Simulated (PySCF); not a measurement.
# C₅H₁₀ClFO: runs on many settings, part 2 of 2

PySCF 2.14.0. Atoms count from 0. Earlier steps stand in the parts before.

### 5 Excited states and response: WP04/pcSseg-1

Job settings and geometry (Å):

```
{"job": {"kind": "uv", "xc": "WP04", "basis": "pcSseg-1", "nstates": 3, "ntriplets": 2, "tda": false}, "charge": 0, "multiplicity": 1}
C      1.999552    -0.781553    -0.191227
O      0.838521    -0.416828    -0.911418
C     -0.266888     0.069483    -0.160434
C     -0.724296    -0.894192     0.935921
C      0.019182     1.465194     0.429414
F      0.782198     1.398886     1.568576
C     -1.340252     0.206987    -1.253337
Cl    -2.872846     0.848154    -0.645305
H      2.742689    -1.014793    -0.951686
H      1.829607    -1.666572     0.428105
H      2.369976     0.032244     0.435254
H     -1.700608    -0.588626     1.302002
H     -0.794351    -1.901736     0.532718
H     -0.025889    -0.887160     1.768318
H     -0.915653     1.957270     0.710675
H      0.572625     2.074331    -0.292274
H     -0.983858     0.879266    -2.033536
H     -1.538470    -0.774036    -1.683423
```

With the program's defaults for keys left out, this is: TDDFT WP04/pcSseg-1, vertical, gas phase, core orbitals frozen in the response.

Log:

```text
coarse grid: 15432 points
cycle   1  E = -843.8788202075  dE =  7.152e-01  |g| = 1.135e+00  |ddm| = 3.643e+00
cycle   2  E = -843.5593602660  dE =  3.195e-01  |g| = 1.763e+00  |ddm| = 2.365e+00
cycle   3  E = -844.0835291107  dE = -5.242e-01  |g| = 2.282e-01  |ddm| = 1.757e+00
cycle   4  E = -844.0932245655  dE = -9.695e-03  |g| = 6.264e-02  |ddm| = 2.134e-01
cycle   5  E = -844.0939615944  dE = -7.370e-04  |g| = 2.228e-02  |ddm| = 5.847e-02
cycle   6  E = -844.0940423721  dE = -8.078e-05  |g| = 6.547e-03  |ddm| = 2.080e-02
cycle   7  E = -844.0940495383  dE = -7.166e-06  |g| = 1.450e-03  |ddm| = 5.409e-03
final grid: 144320 points
cycle   8  E = -844.1850024117  dE = -8.886e-05  |g| = 1.253e-02  |ddm| = 4.331e-02
cycle   9  E = -844.1849592550  dE =  4.316e-05  |g| = 1.962e-02  |ddm| = 2.108e-02
cycle  10  E = -844.1850351104  dE = -7.586e-05  |g| = 2.048e-03  |ddm| = 1.357e-02
cycle  11  E = -844.1850358981  dE = -7.877e-07  |g| = 3.735e-04  |ddm| = 1.884e-03
cycle  12  E = -844.1850359234  dE = -2.539e-08  |g| = 1.330e-04  |ddm| = 4.436e-04
cycle  13  E = -844.1850359263  dE = -2.869e-09  |g| = 5.475e-05  |ddm| = 1.577e-04
cycle  14  E = -844.1850359269  dE = -5.543e-10  |g| = 8.300e-06  |ddm| = 4.688e-05
converged SCF energy = -844.1850359269

Static polarisability (au): isotropic 65.192, principal 57.998 58.842 78.736

Singlet excitations
state   eV       nm        f      main configurations
  1   6.9719    177.8   0.00068   H->L 1.00
  2   7.7288    160.4   0.00044   H-1->L 0.95
  3   7.7644    159.7   0.00033   H-2->L 0.95

Triplet excitations (Tamm-Dancoff, eV): 6.7807 7.0044
```

It took 52 s on 1 thread of Arm Neoverse N1, shared host; peak memory 0.86 GiB.

In short: HOMO -8.78 eV, LUMO -1.25 eV; lowest singlet 6.97 eV.

### 6 TDDFT and polarisability: wB97X-D/6-311G**

The job, as its differences from that of step 5:

```diff
@@ -1,2 +1,2 @@
-{"job": {"kind": "uv", "xc": "WP04", "basis": "pcSseg-1", "nstates": 3, "ntriplets": 2, "tda": false}, "charge": 0, "multiplicity": 1}
+{"job": {"kind": "uv", "xc": "wB97X-D", "basis": "6-311G**", "nstates": 12, "ntriplets": 5, "tda": false, "scf": {"guess": "sap"}}, "charge": 0, "multiplicity": 1}
 C      1.999552    -0.781553    -0.191227
```

Level: TDDFT wB97X-D/6-311G**, vertical, gas phase, core orbitals frozen in the response.

Log:

```text
final grid: 144320 points
cycle   1  E = -714.2841639714  dE =  1.039e+02  |g| = 1.365e+01  |ddm| = 4.520e+01
cycle   2  E = -438.4674882296  dE =  2.758e+02  |g| = 3.015e+01  |ddm| = 6.384e+01
cycle   3  E = -780.0189769398  dE = -3.416e+02  |g| = 1.103e+01  |ddm| = 4.151e+01
cycle   4  E = -806.6768027851  dE = -2.666e+01  |g| = 8.479e+00  |ddm| = 2.549e+01
cycle   5  E = -821.7573592274  dE = -1.508e+01  |g| = 4.964e+00  |ddm| = 2.602e+01
cycle   6  E = -827.3896212054  dE = -5.632e+00  |g| = 3.625e+00  |ddm| = 1.241e+01
cycle   7  E = -831.5162107888  dE = -4.127e+00  |g| = 1.137e+00  |ddm| = 5.291e+00
cycle   8  E = -831.7478449783  dE = -2.316e-01  |g| = 5.381e-01  |ddm| = 1.484e+00
cycle   9  E = -831.7851670519  dE = -3.732e-02  |g| = 1.567e-01  |ddm| = 4.127e-01
cycle  10  E = -831.7896262821  dE = -4.459e-03  |g| = 4.760e-02  |ddm| = 1.199e-01
cycle  11  E = -831.7900010932  dE = -3.748e-04  |g| = 2.156e-02  |ddm| = 4.509e-02
cycle  12  E = -831.7900876499  dE = -8.656e-05  |g| = 6.913e-03  |ddm| = 2.351e-02
cycle  13  E = -831.7901000911  dE = -1.244e-05  |g| = 2.054e-03  |ddm| = 9.638e-03
cycle  14  E = -831.7901011042  dE = -1.013e-06  |g| = 3.942e-04  |ddm| = 2.683e-03
cycle  15  E = -831.7901011416  dE = -3.732e-08  |g| = 1.287e-04  |ddm| = 5.508e-04
cycle  16  E = -831.7901011458  dE = -4.193e-09  |g| = 4.247e-05  |ddm| = 2.052e-04
cycle  17  E = -831.7901011463  dE = -5.598e-10  |g| = 1.376e-05  |ddm| = 8.080e-05
converged SCF energy = -831.7901011463

Static polarisability (au): isotropic 69.562, principal 61.548 62.450 84.689

Singlet excitations
state   eV       nm        f      main configurations
  1   7.8163    158.6   0.00195   H-1->L 0.39, H->L 0.35, H-2->L 0.16
  2   7.8900    157.1   0.00157   H-2->L 0.77, H->L 0.11
  3   8.0572    153.9   0.00105   H-1->L 0.40, H->L 0.40
  4   8.3664    148.2   0.00021   H->L+1 0.87
  5   8.7193    142.2   0.00590   H->L+2 0.82
  6   9.2526    134.0   0.04990   H->L+3 0.72, H-1->L+1 0.13
  7   9.4166    131.7   0.00575   H-3->L 0.34, H-1->L+1 0.18, H->L+3 0.10
  8   9.4434    131.3   0.00442   H-2->L+1 0.30, H-3->L 0.24, H-2->L+2 0.14
  9   9.4864    130.7   0.01595   H-1->L+1 0.26, H-2->L+1 0.23, H-1->L+2 0.18
 10   9.5832    129.4   0.03484   H->L+4 0.69
 11   9.6196    128.9   0.00060   H->L+6 0.59
 12   9.8087    126.4   0.01240   H-1->L+2 0.34, H-3->L+1 0.20, H-1->L+1 0.11

Triplet excitations (Tamm-Dancoff, eV): 7.1411 7.2141 7.6427 8.2500 8.5331
```

Wall time 2.1 min (1 thread of Arm Neoverse N1, shared host); peak memory 1 GiB.

Key values: HOMO -9.51 eV, LUMO 2.74 eV; lowest singlet 7.82 eV.

### 7 Comparing the runs: electronic excitations

Excitations and ground-state properties, with basis size and wall time:

```csv
run,lowest singlet (eV),brightest (eV),f,gap (eV),α (Å³),μ (D),functions,time
PBE0/def2-SVPD,7.14,8.01,0.023,8.29,11.82,1.18,253,88 s
WP04/pcSseg-1,6.97,6.97,0.001,7.54,9.66,1.23,193,52 s
wB97X-D/6-311G**,7.82,9.25,0.050,12.25,10.31,1.35,212,2.1 min
```

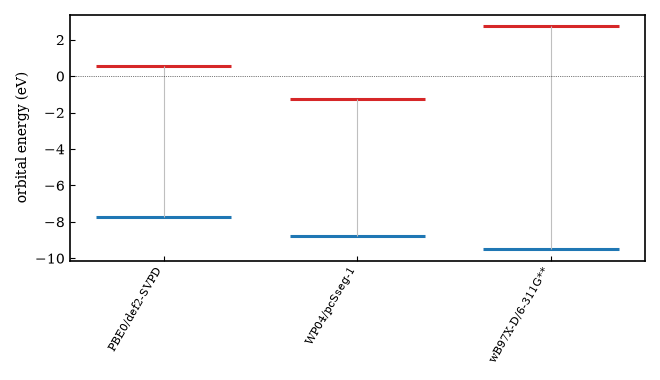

HOMO (blue) and LUMO (red) run by run.

### 8 Outcome

What follows sums up all 2 parts.

| quantity | value |
| --- | --- |
| ¹³C shifts against TMS (PBE0/pcSseg-1) | 93.2, 81.5, 56.0, 52.6, 15.0 ppm |
| ¹H shifts against TMS (PBE0/pcSseg-1, means over atoms taken as alike) | 5.15, 4.79, 3.71, 3.28, 3.17, 1.49 ppm |
| ¹⁷O shifts against H2O (PBE0/pcSseg-1) | 58.7 ppm |
| ¹⁹F shifts against CFCl3 (PBE0/pcSseg-1) | -258.4 ppm |
| ³⁵Cl shifts against HCl (PBE0/pcSseg-1) | 61 ppm |
| lowest singlet (PBE0/def2-SVPD) | 7.14 eV (174 nm), f = 0.002 |
| brightest single state of those computed | state 6, 8.01 eV, f = 0.023 |
| lowest triplet | 6.83 eV |
| largest coupling of the table (B3LYP/pcSseg-1) | ¹J(C,F) C4–F5, -173.6 Hz |
| range of the lowest singlet | 6.97 to 7.82 eV |

**Reading.** Single values in the summary come from the first run of each kind that ended normally (PBE0/pcSseg-1; PBE0/def2-SVPD; B3LYP/pcSseg-1), which need not be the best level. At PBE0/pcSseg-1: Shielding is most anisotropic at Cl7 (span 315 ppm, paramagnetic term -258 ppm). The lowest singlet, at 7.14 eV, is HOMO→LUMO 0.74, HOMO→LUMO+1 0.22 and is weak; of the 6 states computed, the strongest absorption comes from state 6 at 8.01 eV (the last computed, so partners may be missing). The lowest triplet lies 0.31 eV below the lowest singlet (triplets in Tamm-Dancoff, singlets in full TDDFT). States above −ε(HOMO) lie where TDDFT describes them poorly and they hang on the basis; the brightest is among them. Of the pairs tabulated at B3LYP/pcSseg-1, C4–F5 couples most strongly (-173.6 Hz; Fermi contact -224.5 Hz). Couplings across rotatable bonds belong to this one conformer; where others are populated, the observed values are averages. The lowest singlet runs from 6.97 eV (WP04/pcSseg-1) to 7.82 eV (wB97X-D/6-311G**), while the orbital gap spans 7.54 to 12.25 eV. The lowest state need not be the same one in every run. The runs solved for a few states only, so the brightest column depends on that window. Couplings from bases without tight functions are rough.
